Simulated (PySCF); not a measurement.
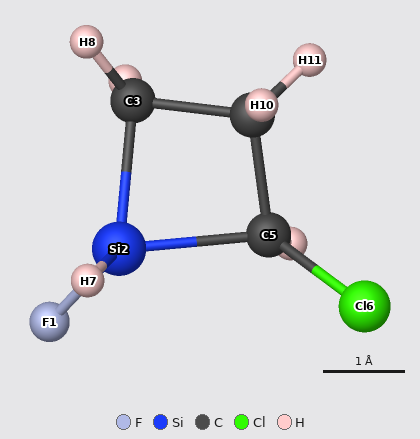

**Figure 1.** The structure as given in the input (ball-and-stick view, seen at a tilt; atoms are numbered from 1 in the order of the input).

# Two runs on C3H6ClFSi

System: C3H6ClFSi.
Method of the first run: GIAO PBE0/STO-3G NMR shielding, non-relativistic, gas phase (PySCF 2.14.0).

The geometry comes from this level: PBE0-D3(BJ)/def2-SVP. Text and figures count atoms from 1; the logs count them from 0 in places.

**Input, the first run**
```
{"job": {"kind": "nmr", "xc": "PBE0", "basis": "STO-3G", "pop": true}, "charge": 0, "multiplicity": 1}
F      1.469760     0.227051     2.274257
Si     1.044103    -0.161546     0.754996
C      0.322639     1.156486    -0.372104
C     -0.679555     0.062568    -0.831606
C     -0.685177    -0.842817     0.425356
Cl    -1.008654    -2.567906     0.156376
H      2.143968    -0.981638     0.181959
H      0.925826     1.621362    -1.163370
H     -0.181498     1.950636     0.200901
H     -0.266950    -0.507548    -1.679573
H     -1.674364     0.425837    -1.133039
H     -1.414111    -0.474317     1.163554
```

The first line tells a small driver script what to run in PySCF; the rest is the geometry in Å.

Launched with:
```bash
OMP_NUM_THREADS=1 python <driver script> task.json out
```

Hardware: 1 CPU thread, shared host.

**Output (the first run)**
```
coarse grid: 11312 points
cycle   1  E = -955.7766501303  dE =  2.068e-01  |g| = 4.301e-01  |ddm| = 4.306e+00
cycle   2  E = -955.7400164911  dE =  3.663e-02  |g| = 6.264e-01  |ddm| = 1.723e+00
cycle   3  E = -955.8648157814  dE = -1.248e-01  |g| = 5.899e-02  |ddm| = 9.509e-01
cycle   4  E = -955.8658369227  dE = -1.021e-03  |g| = 2.553e-02  |ddm| = 1.268e-01
cycle   5  E = -955.8660571941  dE = -2.203e-04  |g| = 3.676e-03  |ddm| = 4.243e-02
cycle   6  E = -955.8660626158  dE = -5.422e-06  |g| = 8.721e-04  |ddm| = 7.824e-03
final grid: 101136 points
cycle   7  E = -955.8123074819  dE = -2.957e-06  |g| = 3.797e-03  |ddm| = 1.183e-02
cycle   8  E = -955.8123065542  dE =  9.277e-07  |g| = 4.162e-03  |ddm| = 1.137e-02
cycle   9  E = -955.8123122036  dE = -5.649e-06  |g| = 3.275e-04  |ddm| = 6.182e-03
cycle  10  E = -955.8123122414  dE = -3.787e-08  |g| = 1.913e-05  |ddm| = 5.306e-04
cycle  11  E = -955.8123122416  dE = -1.392e-10  |g| = 6.945e-06  |ddm| = 4.497e-05
converged SCF energy = -955.8123122416

GIAO shielding tensors (ppm)
atom      isotropic    diamagn.    paramagn.     s11        s22        s33       span
  0 F      491.949     454.043      37.905    349.091    503.883    622.872    273.781
  1 Si     511.507     868.201    -356.693    448.130    520.697    565.695    117.565
  2 C      218.320     249.909     -31.589    200.242    216.157    238.562     38.321
  3 C      200.761     246.144     -45.383    179.954    200.601    221.730     41.776
  4 C      187.871     251.297     -63.426    150.921    189.920    222.773     71.852
  5 Cl    1008.673    1127.067    -118.394    930.140    988.244   1107.635    177.495
  6 H       29.344      31.151      -1.807     25.249     27.089     35.692     10.443
  7 H       31.809      30.490       1.319     26.671     27.653     41.102     14.431
  8 H       31.671      31.456       0.215     27.220     28.491     39.303     12.083
  9 H       30.919      31.482      -0.564     26.139     29.654     36.963     10.825
 10 H       30.923      30.308       0.615     25.076     27.947     39.745     14.669
 11 H       30.226      31.462      -1.236     24.316     30.185     36.175     11.860
```

The second run used a changed input.

**The two runs side by side**

| quantity | the first run | the second run |
| --- | --- | --- |
| outcome | converged | converged |
| total energy (hartree) | −955.812312 | −965.635750 |
| HOMO (eV) | −5.32 | −7.96 |
| LUMO (eV) | 4.76 | 0.41 |
| dipole moment (D) | 2.46 | 2.45 |
| shielding of F1 (ppm) | 491.9 | 368.2 |
| shielding of Si2 (ppm) | 511.5 | 327.9 |
| shielding of C3 (ppm) | 218.3 | 180.0 |
| shielding of C4 (ppm) | 200.8 | 169.2 |
| shielding of C5 (ppm) | 187.9 | 144.6 |
| shielding of Cl6 (ppm) | 1008.7 | 866.5 |
| shielding of H7 (ppm) | 29.3 | 27.1 |
| SCF iterations | 11 | 13 |
| basis functions | 44 | 74 |
| wall time (shared host) | 3.6 s | 6.2 s |

Which change of the input explains these differences?

The change (lines with − go, lines with + come):
```diff
-"basis": "STO-3G"
+"basis": "pcSseg-0"
```

The total energy of the second run is 6164.3 kcal/mol lower, which measures the change of settings and not a stability. The HOMO goes from −5.32 to −7.96 eV. The LUMO goes from 4.76 to 0.41 eV. Of all shieldings, the largest change is that of Si2, by −183.6 ppm. The SCF takes 13 iterations against 11. The basis functions go from 44 to 74.

**Output (the second run)**
```
coarse grid: 11312 points
cycle   1  E = -965.5305265152  dE =  5.193e-01  |g| = 5.350e-01  |ddm| = 3.881e+00
cycle   2  E = -965.4832592778  dE =  4.727e-02  |g| = 7.937e-01  |ddm| = 2.260e+00
cycle   3  E = -965.5883956096  dE = -1.051e-01  |g| = 7.244e-02  |ddm| = 1.344e+00
cycle   4  E = -965.5895671858  dE = -1.172e-03  |g| = 2.112e-02  |ddm| = 1.396e-01
cycle   5  E = -965.5896642557  dE = -9.707e-05  |g| = 7.028e-03  |ddm| = 3.604e-02
cycle   6  E = -965.5896778764  dE = -1.362e-05  |g| = 5.896e-04  |ddm| = 1.276e-02
cycle   7  E = -965.5896779555  dE = -7.906e-08  |g| = 1.427e-04  |ddm| = 1.151e-03
final grid: 101136 points
cycle   8  E = -965.6357446485  dE = -1.136e-05  |g| = 4.956e-03  |ddm| = 2.032e-02
cycle   9  E = -965.6357420611  dE =  2.587e-06  |g| = 6.048e-03  |ddm| = 1.312e-02
cycle  10  E = -965.6357499281  dE = -7.867e-06  |g| = 3.285e-04  |ddm| = 7.529e-03
cycle  11  E = -965.6357499536  dE = -2.551e-08  |g| = 7.363e-05  |ddm| = 5.935e-04
cycle  12  E = -965.6357499547  dE = -1.131e-09  |g| = 3.467e-05  |ddm| = 1.278e-04
cycle  13  E = -965.6357499550  dE = -2.995e-10  |g| = 4.889e-06  |ddm| = 5.057e-05
converged SCF energy = -965.6357499550

GIAO shielding tensors (ppm)
atom      isotropic    diamagn.    paramagn.     s11        s22        s33       span
  0 F      368.215     469.133    -100.918    321.155    347.392    436.100    114.945
  1 Si     327.894     871.302    -543.408    299.795    323.541    360.347     60.552
  2 C      179.994     257.479     -77.485    154.565    185.397    200.021     45.456
  3 C      169.247     248.763     -79.516    145.679    163.604    198.458     52.780
  4 C      144.646     260.038    -115.392    101.024    152.007    180.908     79.885
  5 Cl     866.451    1144.700    -278.248    668.405    839.976   1090.973    422.568
  6 H       27.097      26.528       0.569     23.345     25.233     32.714      9.369
  7 H       31.531      30.811       0.720     26.557     28.050     39.985     13.428
  8 H       31.600      31.205       0.396     27.688     28.607     38.506     10.818
  9 H       31.431      30.654       0.777     26.724     30.909     36.660      9.936
 10 H       30.360      30.621      -0.261     24.937     28.478     37.665     12.728
 11 H       29.697      31.984      -2.287     24.596     30.588     33.908      9.313
```

Hardware for the timed runs behind this: one thread of Arm Neoverse V1. The machines were shared with other jobs.
